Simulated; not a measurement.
# NaRu2: what a guessed cell relaxes into

Where does this trial cell of NaRu2 go when cell and atoms are let free?

Program: an electronic-structure code. Level of theory: DFT PBE, scalar-relativistic, plane waves, PAW. These are calculated values, not measurements.

**1. The structure to begin with**

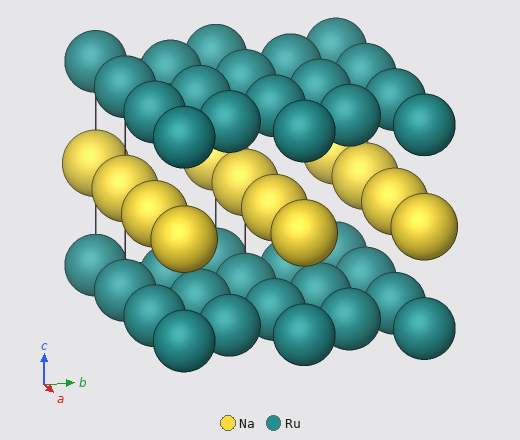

The starting structure, seen slightly off an axis (sodium yellow, ruthenium teal). 3×2×1 cells are drawn. Atoms on the faces are drawn again on the opposite ones.

Structure file:

```cif
data_structure
_symmetry_space_group_name_H-M 'P4/mmm'
_symmetry_Int_Tables_number 123
_cell_length_a 3.1023
_cell_length_b 3.1023
_cell_length_c 5.2291
_cell_angle_alpha 90.000
_cell_angle_beta 90.000
_cell_angle_gamma 90.000
_cell_volume 50.33
loop_
_atom_site_label
_atom_site_type_symbol
_atom_site_symmetry_multiplicity
_atom_site_Wyckoff_symbol
_atom_site_fract_x
_atom_site_fract_y
_atom_site_fract_z
_atom_site_occupancy
Na1 Na 1 b 0.00000 0.00000 0.50000 1
Ru1 Ru 1 a 0.00000 0.00000 0.00000 1
Ru2 Ru 1 c 0.50000 0.50000 0.00000 1
```

A structure generator made this guess: random cell by space group and Wyckoff sites (P4/mmm, No. 123). The dimensions are guesses.

**2. The guess as it stands, on a coarse mesh**

File input.yaml:

```yaml
crystal:
  lattice:
    - [3.10231096, 0.0, 0.0]
    - [0.0, 3.10231096, 0.0]
    - [0.0, 0.0, 5.22912073]
  atoms:
    - { symbol: Na, position: [0.0, 0.0, 0.5] }
    - { symbol: Ru, position: [0.0, 0.0, 0.0] }
    - { symbol: Ru, position: [0.5, 0.5, 0.0] }
basis:
  ecutwfc: 420
kpoints:
  mp_grid: { grid: [6, 6, 4] }
hamiltonian:
  xc: pbe
scf:
  occupations: { method: gaussian, width: 0.1 }
  lower_state_search: "off"
output:
  forces: true
  stress: true
  eigenvalues: true
```

Command:

```
dft run input.yaml --threads 1 --pin off --max-ram 2048MiB --backend cpu --events-out ev --progress --plain --runs-dir out
```

Log (excerpt; [...] marks lines left out):

```text
Warning: RAYON_NUM_THREADS=1 ignored (pool sized by the plan → 1); use --threads N
[...]
Pseudopotentials: kind: paw
Pseudopotential: Na, paw, valence charge 9, recommended cutoff 420 eV (normal), Na.paw
Pseudopotential: Ru, paw, valence charge 16, recommended cutoff 420 eV (normal), Ru.paw
Functional definition: PBE
[...]
Crystal: 3 atoms, lattice volume = 50.327 Å³
Basis set: ecut = 420 eV, 1001 PW (Γ), exchange–correlation on 48×48×72 points (8 copies of the dense FFT grid, shifted against one another)
Bands: 25, of which v1, the nominal top of the filled ones, is band 21 counted from 1 (20 counted from 0)
Symmetry: 16 space group operations
Space group: P4/mmm (ITA 123), of the structure as read, at distance tolerance 3.7e-5 Å
k-points: 30 of 144
[...]
SCF iter   1: F=—  HF=-13238.924124 eV  |F-HF|=—  |Δ(HF+E_count)|=         —  Δρ=1.55e-2  dr2=1.55e-1  ethr=1.77e-3  ⟨swp⟩=5.3  Hψ=2928  notcnv=0
[...]
SCF iter   7: F=-13238.879035 eV  HF=-13238.879035 eV  |F-HF|=2.92e-8  |Δ(HF+E_count)|=   3.47e-8  Δρ=9.91e-6  dr2=3.90e-8  ethr=2.44e-10  ⟨swp⟩=6.7  Hψ=3163  notcnv=0
[...]
SCF converged after 7 iterations
Free energy (F): -13238.879035 eV
[...]
E sigma→0 (E₀):  -13238.871671 eV
Entropy (-TS):   -0.014727 eV (-4.909 meV/atom)
Fermi energy:    14.586029 eV
[...]
--- Forces (eV/Å), atoms counted from 1 ---
  atom   1  Na    -0.00000000     0.00000000     0.00000000
  atom   2  Ru    -0.00000000     0.00000000     0.00000000
  atom   3  Ru     0.00000000     0.00000000     0.00000000
[...]
--- Stress (GPa, compression-positive) ---
       68.726555       0.000000       0.000000
        0.000000      68.726555       0.000000
        0.000000       0.000000      14.389668
  P = ⅓ Tr σ = 50.6143 GPa (506.143 kbar)
--- Band table (eV; the first three rows and the last of 30) ---
  k-point 0: bands = ["-59.1596", "-58.0541", "-37.8882", "-30.2655", "-30.2655", "-28.7041", "-27.8806", "-27.5329", "-27.5329", "-9.8074", "-9.7769", "-9.7769", "5.4712", "6.6400", "7.4674", "9.3051", "10.4437", "10.4437", "14.2845", "15.1954", "15.9848", "15.9848", "18.0289", [...]
[...]
```

Run time: 1.4 s. Hardware: 1 thread of AMD EPYC 7B13 (Zen 3), shared host; peak memory 0.38 GiB.

From the probe: pressure 50.6 GPa, largest force 0.00 eV/Å, gap on this mesh none (metal). A cheap, loose relaxation comes first.

**3. Rough relaxation on the coarse mesh**

Changes to input.yaml since step 2:

```diff
@@ -22 +22,6 @@
   eigenvalues: true
+relax:
+  adjacent_minimum: "off"
+  f_tol: 0.04
+  max_steps: 70
+  cell: { stress_tol: 0.4 }
```

Command:

```
dft run input.yaml --threads 1 --pin off --max-ram 2048MiB --backend cpu --events-out ev --progress --plain --runs-dir out
```

Log:

```text
Warning: RAYON_NUM_THREADS=1 ignored (pool sized by the plan → 1); use --threads N
Engine: dft, x86_64-unknown-linux-gnu
[... 4 set-up lines as earlier in the session ...]
  parameter kappa = 0.804
  parameter beta = 0.06672455060314922
  exchange = pbe_x(kappa = kappa, mu = beta*pi^2/3)
  correlation = pbe_c(beta = beta)
Crystal: 3 atoms, lattice volume = 50.327 Å³
Basis set: ecut = 420 eV, 1001 PW (Γ), exchange–correlation on 48×48×72 points (8 copies of the dense FFT grid, shifted against one another)
Bands: 25, of which v1, the nominal top of the filled ones, is band 21 counted from 1 (20 counted from 0)
[... 2 set-up lines as earlier in the session ...]
k-points: 30 of 144
Non-local potential: Na, projectors of the file, l = 0: 3, l = 1: 2, l = 2: 1
Non-local potential: Ru, projectors of the file, l = 0: 3, l = 1: 2, l = 2: 2, l = 3: 1
PAW form: soft (Blöchl's): semilocal exchange-correlation on the pseudo side does not see the compensation charge
PAW one-centre angular grid: Na, 110 points (default); XC on 64 Gauss nodes
PAW one-centre angular grid: Ru, 590 points (default); XC on 64 Gauss nodes
Initial density: superposition of atomic densities (neutral atoms: chi_scale 0, normalization atom), corrected by the library's trained network
Initial wavefunctions: pseudopotential atomic-orbital guess
Functional: x = pbe(κ = 0.804, μ = 0.2195149727645171), c = pbe(β = 0.06672455060314922)
SCF iter   1: F=—  HF=-13238.924125 eV  |F-HF|=—  |Δ(HF+E_count)|=         —  Δρ=1.55e-2  dr2=1.55e-1  ethr=1.77e-3  ⟨swp⟩=5.3  Hψ=2928  notcnv=0
preconditioner: auto → LDOS  [metal: Δε(μ)=0.037 eV  Ē_g=11.488 eV  σ=0.100 eV  W_gap=0.21  n_scr=16 (ndim 8)  ℏωp=25.1 eV  f_vac=0.115  D(μ)=2.05/eV (n_scr^D=16)  β→1.0]
SCF iter   2: F=—  HF=-13238.894355 eV  |F-HF|=—  |Δ(HF+E_count)|=   2.98e-2  Δρ=1.33e-2  dr2=8.33e-2  ethr=3.79e-4  ⟨swp⟩=2.2  Hψ=1510  notcnv=0  defer=15
SCF iter   3: F=—  HF=-13238.879447 eV  |F-HF|=—  |Δ(HF+E_count)|=   1.49e-2  Δρ=2.73e-3  dr2=2.44e-3  ethr=2.03e-4  ⟨swp⟩=2.1  Hψ=1087  notcnv=0  defer=15
SCF iter   4: F=—  HF=-13238.879091 eV  |F-HF|=—  |Δ(HF+E_count)|=   3.56e-4  Δρ=4.36e-4  dr2=8.56e-5  ethr=5.95e-6  ⟨swp⟩=2.1  Hψ=1299  notcnv=0  defer=10
SCF iter   5: F=—  HF=-13238.879035 eV  |F-HF|=—  |Δ(HF+E_count)|=   5.54e-5  Δρ=1.77e-4  dr2=1.10e-5  ethr=2.09e-7  ⟨swp⟩=2.0  Hψ=931  notcnv=0  defer=10
SCF iter   6: F=—  HF=-13238.879035 eV  |F-HF|=—  |Δ(HF+E_count)|=   3.94e-7  Δρ=3.57e-5  dr2=7.08e-7  ethr=2.67e-8  ⟨swp⟩=2.3  Hψ=1005  notcnv=0  defer=10
SCF iter   7: F=-13238.879035 eV  HF=-13238.879035 eV  |F-HF|=2.94e-8  |Δ(HF+E_count)|=   3.43e-8  Δρ=9.96e-6  dr2=3.93e-8  ethr=2.44e-10  ⟨swp⟩=6.7  Hψ=3163  notcnv=0
SCF 1 converged in 7 iterations: F = -13238.879035 eV  dr2 = 3.93e-8
relax step   1: F+E_penalty+E_count = -13238.87903467 eV  Δ(F+E_penalty+E_count) = +0.000e0 eV  max|allowed force component| = 1.525e-28 eV/Å  Δτ_max = 0.0000 Å  P = +50.614 GPa  Ω = 50.327 Å³  (7 SCF iters, dr2 threshold 1.00e-7 eV, accepted)
Crystal: 3 atoms, lattice volume = 56.153 Å³
Basis set: ecut = 420 eV, 1137 PW (Γ), exchange–correlation on 48×48×72 points (8 copies of the dense FFT grid, shifted against one another)
Initial density: handed on by an earlier stage of this run
Initial wavefunctions: those handed on with the density
iter 1 solved again at ethr=2.75e-5 eV; its pass at ethr=3.10e-3 eV (dr2=1.13e-2 eV) is discarded
SCF iter   1: F=—  HF=-13240.368221 eV  |F-HF|=—  |Δ(HF+E_count)|=         —  Δρ=6.64e-3  dr2=1.14e-2  ethr=2.75e-5  ⟨swp⟩=1.0  Hψ=4266  notcnv=0
preconditioner: auto → LDOS  [metal: Δε(μ)=0.035 eV  Ē_g=10.726 eV  σ=0.100 eV  W_gap=0.19  n_scr=16 (ndim 8)  ℏωp=23.8 eV  f_vac=0.131  D(μ)=4.47/eV (n_scr^D=46)  β→1.0]
SCF iter   2: F=—  HF=-13240.369035 eV  |F-HF|=—  |Δ(HF+E_count)|=   8.14e-4  Δρ=3.23e-3  dr2=3.06e-3  ethr=2.75e-5  ⟨swp⟩=2.0  Hψ=1365  notcnv=0
SCF iter   3: F=—  HF=-13240.367777 eV  |F-HF|=—  |Δ(HF+E_count)|=   1.26e-3  Δρ=9.35e-4  dr2=3.86e-4  ethr=7.46e-6  ⟨swp⟩=2.0  Hψ=1305  notcnv=0
SCF iter   4: F=—  HF=-13240.367724 eV  |F-HF|=—  |Δ(HF+E_count)|=   5.27e-5  Δρ=3.09e-4  dr2=7.65e-5  ethr=9.42e-7  ⟨swp⟩=2.6  Hψ=1267  notcnv=0
SCF iter   5: F=—  HF=-13240.367613 eV  |F-HF|=—  |Δ(HF+E_count)|=   1.11e-4  Δρ=1.82e-4  dr2=2.04e-5  ethr=1.87e-7  ⟨swp⟩=2.7  Hψ=1320  notcnv=0
SCF iter   6: F=—  HF=-13240.367610 eV  |F-HF|=—  |Δ(HF+E_count)|=   2.58e-6  Δρ=5.99e-5  dr2=2.61e-6  ethr=4.98e-8  ⟨swp⟩=1.0  Hψ=751  notcnv=0
SCF iter   7: F=-13240.367610 eV  HF=-13240.367610 eV  |F-HF|=9.00e-8  |Δ(HF+E_count)|=   2.72e-9  Δρ=1.66e-5  dr2=1.49e-7  ethr=7.32e-10  ⟨swp⟩=3.0  Hψ=2987  notcnv=0
SCF 2 converged in 7 iterations: F = -13240.367610 eV  dr2 = 1.49e-7
relax step   2: F+E_penalty+E_count = -13240.36761030 eV  Δ(F+E_penalty+E_count) = -1.489e0 eV  max|allowed force component| = 4.696e-29 eV/Å  Δτ_max = 0.0000 Å  P = +20.664 GPa  Ω = 56.153 Å³  energy of the carried Pulay correction = -2.116e-3 eV  (7 SCF iters, dr2 threshold 3.00e-7 eV, accepted)
Crystal: 3 atoms, lattice volume = 62.551 Å³
Basis set: ecut = 420 eV, 1235 PW (Γ), exchange–correlation on 48×48×72 points (8 copies of the dense FFT grid, shifted against one another)
iter 1 solved again at ethr=1.81e-4 eV; its pass at ethr=3.10e-3 eV (dr2=7.44e-2 eV) is discarded
SCF iter   1: F=—  HF=-13240.837345 eV  |F-HF|=—  |Δ(HF+E_count)|=         —  Δρ=7.91e-3  dr2=7.66e-2  ethr=1.81e-4  ⟨swp⟩=2.0  Hψ=3656  notcnv=0
preconditioner: auto → LDOS  [metal: Δε(μ)=0.043 eV  Ē_g=10.239 eV  σ=0.100 eV  W_gap=0.24  n_scr=16 (ndim 8)  ℏωp=22.5 eV  f_vac=0.152  D(μ)=5.03/eV (n_scr^D=50)  β→1.0]
SCF iter   2: F=—  HF=-13240.823233 eV  |F-HF|=—  |Δ(HF+E_count)|=   1.41e-2  Δρ=4.92e-3  dr2=1.28e-2  ethr=1.81e-4  ⟨swp⟩=2.0  Hψ=1225  notcnv=0
SCF iter   3: F=—  HF=-13240.824139 eV  |F-HF|=—  |Δ(HF+E_count)|=   9.07e-4  Δρ=2.43e-3  dr2=4.44e-3  ethr=3.12e-5  ⟨swp⟩=2.0  Hψ=1339  notcnv=0  defer=1
SCF iter   4: F=—  HF=-13240.823706 eV  |F-HF|=—  |Δ(HF+E_count)|=   4.33e-4  Δρ=1.09e-3  dr2=1.20e-3  ethr=1.08e-5  ⟨swp⟩=1.0  Hψ=762  notcnv=0  defer=1
SCF iter   5: F=—  HF=-13240.823593 eV  |F-HF|=—  |Δ(HF+E_count)|=   1.13e-4  Δρ=4.76e-4  dr2=1.89e-4  ethr=2.93e-6  ⟨swp⟩=1.3  Hψ=765  notcnv=0  defer=1
SCF iter   6: F=—  HF=-13240.823456 eV  |F-HF|=—  |Δ(HF+E_count)|=   1.37e-4  Δρ=1.52e-4  dr2=1.94e-5  ethr=4.61e-7  ⟨swp⟩=1.2  Hψ=837  notcnv=0  defer=1
SCF iter   7: F=—  HF=-13240.823460 eV  |F-HF|=—  |Δ(HF+E_count)|=   3.51e-6  Δρ=3.92e-5  dr2=6.77e-7  ethr=4.73e-8  ⟨swp⟩=2.0  Hψ=1044  notcnv=0  defer=1
SCF iter   8: F=-13240.823460 eV  HF=-13240.823460 eV  |F-HF|=1.34e-8  |Δ(HF+E_count)|=   2.38e-7  Δρ=1.01e-5  dr2=5.35e-8  ethr=7.32e-10  ⟨swp⟩=5.2  Hψ=3068  notcnv=0
SCF 3 converged in 8 iterations: F = -13240.823460 eV  dr2 = 5.35e-8
relax step   3: F+E_penalty+E_count = -13240.82345984 eV  Δ(F+E_penalty+E_count) = -4.558e-1 eV  max|allowed force component| = 1.432e-28 eV/Å  Δτ_max = 0.0000 Å  P = +5.581 GPa  Ω = 62.551 Å³  energy of the carried Pulay correction = -3.939e-3 eV  (8 SCF iters, dr2 threshold 3.00e-7 eV, accepted)
[... 12 lines left out ...]
relax step   4: F+E_penalty+E_count = -13240.87168776 eV  Δ(F+E_penalty+E_count) = -4.823e-2 eV  max|allowed force component| = 2.630e-31 eV/Å  Δτ_max = 0.0000 Å  P = -1.056 GPa  Ω = 66.182 Å³  energy of the carried Pulay correction = -4.944e-3 eV  (7 SCF iters, dr2 threshold 3.00e-7 eV, accepted)
[... 10 lines left out ...]
relax step   5: F+E_penalty+E_count = -13240.87405484 eV  Δ(F+E_penalty+E_count) = -2.367e-3 eV  max|allowed force component| = 4.076e-30 eV/Å  Δτ_max = 0.0000 Å  P = +0.008 GPa  Ω = 65.541 Å³  energy of the carried Pulay correction = -4.770e-3 eV  (6 SCF iters, dr2 threshold 3.00e-7 eV, accepted)
[... 13 lines left out ...]
relax step   6: F+E_penalty+E_count = -13240.89274526 eV  Δ(F+E_penalty+E_count) = -1.869e-2 eV  max|allowed force component| = 8.419e-30 eV/Å  Δτ_max = 0.0000 Å  P = +0.685 GPa  Ω = 65.541 Å³  stress off target by 6.97e-1 GPa  SCF on the basis re-selected at this cell (its energy is not comparable with the rows above)  (8 SCF iters)
[... 12 lines left out ...]
relax step   7: F+E_penalty+E_count = -13240.89395446 eV  Δ(F+E_penalty+E_count) = -1.209e-3 eV  max|allowed force component| = 1.410e-28 eV/Å  Δτ_max = 0.0000 Å  P = +0.099 GPa  Ω = 66.179 Å³  energy of the carried Pulay correction = -1.272e-4 eV  (7 SCF iters, dr2 threshold 3.00e-7 eV, accepted)
iter 1 solved again at ethr=2.45e-7 eV; its pass at ethr=3.10e-3 eV (dr2=1.00e-4 eV) is discarded
SCF iter   1: F=—  HF=-13240.893596 eV  |F-HF|=—  |Δ(HF+E_count)|=         —  Δρ=1.51e-4  dr2=5.60e-7  ethr=2.45e-7  ⟨swp⟩=3.0  Hψ=4631  notcnv=0
preconditioner: auto → LDOS  [metal: Δε(μ)=0.019 eV  Ē_g=4.499 eV  σ=0.100 eV  W_gap=0.10  n_scr=16 (ndim 8)  ℏωp=18.8 eV  f_vac=0.160  D(μ)=5.53/eV (n_scr^D=66)  β→1.0]
SCF iter   2: F=—  HF=-13240.894082 eV  |F-HF|=—  |Δ(HF+E_count)|=   4.86e-4  Δρ=1.39e-5  dr2=2.96e-7  ethr=1.37e-9  ⟨swp⟩=2.0  Hψ=1352  notcnv=0
SCF iter   3: F=—  HF=-13240.894082 eV  |F-HF|=—  |Δ(HF+E_count)|=   2.39e-7  Δρ=6.37e-6  dr2=1.68e-8  ethr=7.22e-10  ⟨swp⟩=2.0  Hψ=909  notcnv=0
SCF iter   4: F=—  HF=-13240.894082 eV  |F-HF|=—  |Δ(HF+E_count)|=   2.08e-7  Δρ=4.70e-6  dr2=1.06e-8  ethr=4.10e-11  ⟨swp⟩=2.7  Hψ=1369  notcnv=0
SCF iter   5: F=-13240.894082 eV  HF=-13240.894082 eV  |F-HF|=9.46e-11  |Δ(HF+E_count)|=  2.86e-10  Δρ=8.45e-7  dr2=3.06e-10  ethr=4.68e-12  ⟨swp⟩=3.0  Hψ=2899  notcnv=0
SCF 8 converged in 5 iterations: F = -13240.894082 eV  dr2 = 3.06e-10
relax step   8: F+E_penalty+E_count = -13240.89408176 eV  Δ(F+E_penalty+E_count) = -1.273e-4 eV  max|allowed force component| = 3.589e-29 eV/Å  Δτ_max = 0.0000 Å  P = +0.092 GPa  Ω = 66.179 Å³  stress off target by 1.73e-1 GPa  SCF on the basis re-selected at this cell (its energy is not comparable with the rows above)  (5 SCF iters)
basis re-selected at this cell: Δ(F+E_penalty+E_count) = -1.273e-4 eV, ΔP = -0.007 GPa vs the last step (what re-selecting the basis moved, of the pressure what is left beyond the Pulay correction that the steps carried, after the strain that the cell walked since its last selection, with what the two solves' SCF thresholds leave and, on support functions, any second-order correction that the steps lacked; it is no measure of the basis error at this ecutwfc). This SCF's stress stands 1.73e-1 GPa from its target on what of the cell is left free (relax.cell.stress_tol is 4.00e-1 GPa) and its largest allowed force component is 3.59e-29 eV/Å (relax.f_tol is 4.00e-2 eV/Å): within both
SCF converged after 5 iterations
Free energy (F): -13240.894082 eV
Harris-Foulkes:  -13240.894082 eV  (|F-HF|=9.46e-11)
Internal energy: -13240.866440 eV  (E = F + TS)
E sigma→0 (E₀):  -13240.880261 eV
Entropy (-TS):   -0.027642 eV (-9.214 meV/atom)
Fermi energy:    9.917522 eV
--- Per-component energies (eV) ---
  E_band       = -688.335787
  E_kinetic    = 1150.667574
  E_local      = -6321.950860  (includes V_loc(G=0)·N_el)
  E_nonlocal   = 806.813817
  E_hartree    = 2343.898341
  E_xc         = -417.240772
  E_vxc        = -524.563223  (∫ρ·V_xc dr)
  E_paw        = -7187.039372  (= ΣΔE_a)
  E_vpaw       = -487.099993  (= ΣTr[D̂ρ^β])
  E_aug_tail   = -0.000331  (compensation charges beyond the density's cutoff)
  E_ewald      = -3616.014837
  E_smearing   = -0.027642  (= −TS)
  E_closure    = 0.000000  (closes the sum)
  Σ components = -13240.894082   (vs F -13240.894082, Δ=0.00e0)
--- Forces (eV/Å), atoms counted from 1 ---
  atom   1  Na     0.00000000     0.00000000     0.00000000
  atom   2  Ru     0.00000000     0.00000000     0.00000000
  atom   3  Ru     0.00000000    -0.00000000     0.00000000
  max |Σ_I F_I| component: 4.38e-29 eV/Å
--- Stress (GPa, compression-positive) ---
        0.173159       0.000000       0.000000
        0.000000       0.173159       0.000000
        0.000000       0.000000      -0.070169
  P = ⅓ Tr σ = 0.0920 GPa (0.920 kbar)
--- Band table (eV; the first three rows and the last of 30) ---
  k-point 0: bands = ["-62.8954", "-62.4909", "-42.2977", "-33.4898", "-33.4898", "-32.5799", "-32.2455", "-32.2287", "-32.2287", "-14.2195", "-14.2195", "-14.1814", "3.7942", "4.0582", "4.4113", "6.3443", "7.2168", "7.2168", "10.1798", "10.3465", "10.8680", "10.8680", "12.2444", "12.9632", "14.4773"]
  k-point 1: bands = ["-62.8954", "-62.4909", "-42.2978", "-33.4898", "-33.4898", "-32.5798", "-32.2454", "-32.2287", "-32.2287", "-14.2196", "-14.2196", "-14.1836", "3.7953", "4.1112", "4.4114", "6.5951", "7.2152", "7.2152", "9.0209", "10.3944", "10.8683", "10.8683", "12.2444", "14.4773", "14.4853"]
  k-point 2: bands = ["-62.8954", "-62.4909", "-42.2978", "-33.4898", "-33.4898", "-32.5796", "-32.2453", "-32.2287", "-32.2287", "-14.2196", "-14.2196", "-14.1858", "3.7964", "4.1634", "4.4115", "7.1505", "7.2136", "7.2136", "7.9011", "10.4295", "10.8686", "10.8686", "12.2444", "14.4773", "16.0844"]
  k-point 29: bands = ["-62.7110", "-62.6689", "-42.2936", "-33.6892", "-33.6892", "-32.4131", "-32.3989", "-32.0956", "-32.0956", "-14.2594", "-14.2594", "-14.1754", "5.6243", "5.6344", "5.8168", "5.8168", "9.2626", "9.2735", "9.2819", "9.5504", "11.3544", "11.3544", "11.9568", "11.9568", "13.9924"]
--- Relaxed structure (6 steps of the walk, 6 accepted, 2 SCFs on fresh bases) ---
  F+E_penalty+E_count = -13240.89408176 eV   max|allowed force component| = 3.589e-29 eV/Å   (the final SCF, on the basis selected at the relaxed cell)
  cell:  # Å, volume = 66.1794 Å³
    - [3.4135239093368774, -5.259479088153274e-34, 0.0]
    - [-5.259479088153274e-34, 3.4135239093368774, 0.0]
    - [0.0, 0.0, 5.679586022610441]
  atoms:
    - { symbol: Na, position: [2.477561349484019e-35, -5.132957445097398e-36, 0.5] }
    - { symbol: Ru, position: [1.973399844207288e-33, 2.5058532409136898e-36, 0.0] }
    - { symbol: Ru, position: [0.5000000000000001, 0.5000000000000001, 0.0] }
```

It took 13 s on 1 thread of AMD EPYC 7B13 (Zen 3), shared host; peak memory 0.42 GiB.

Step by step:

| step | energy from step 1 (eV/cell) | largest force component (eV/Å) | pressure (GPa) | volume (Å³) |
| --- | --- | --- | --- | --- |
| 1 | 0.0000 | 0.0000 | 50.61 | 50.33 |
| 2 | -1.4886 | 0.0000 | 20.66 | 56.15 |
| 3 | -1.9444 | 0.0000 | 5.58 | 62.55 |
| 4 | -1.9927 | 0.0000 | -1.06 | 66.18 |
| 5 | -1.9950 | 0.0000 | 0.01 | 65.54 |
| 6 | -2.0137 | 0.0000 | 0.68 | 65.54 |
| 7 | -2.0149 | 0.0000 | 0.10 | 66.18 |
| 8 | -2.0150 | 0.0000 | 0.09 | 66.18 |

Step 1 is the start. Steps 6, 8 each repeat the geometry before them on a plane-wave basis chosen anew, so the energy can jump there without any move.

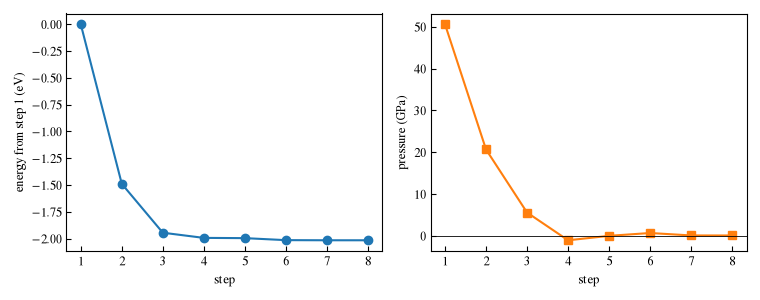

Energy and pressure along the relaxation.

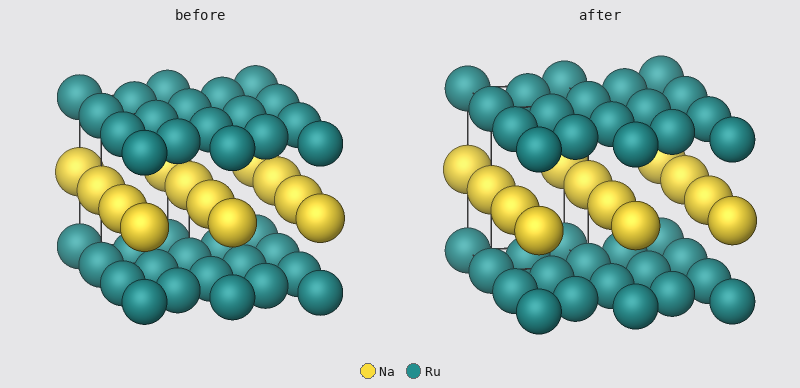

The structure before (left) and after (right) the relaxation, drawn at the same scale.

|  | before | after | change |
| --- | --- | --- | --- |
| a (Å) | 3.102 | 3.414 | +10.0 % |
| b (Å) | 3.102 | 3.414 | +10.0 % |
| c (Å) | 5.229 | 5.680 | +8.6 % |
| volume (Å³/atom) | 16.78 | 22.06 | +31.5 % |
| shortest distance (Å) | 2.194 | 2.414 | +10.0 % |
| space group (0.01 Å) | P4/mmm | P4/mmm | same |

The run keeps the 16 symmetry operations of the start, so it could not have lowered the symmetry.

(Continued in part 2 of 2.)
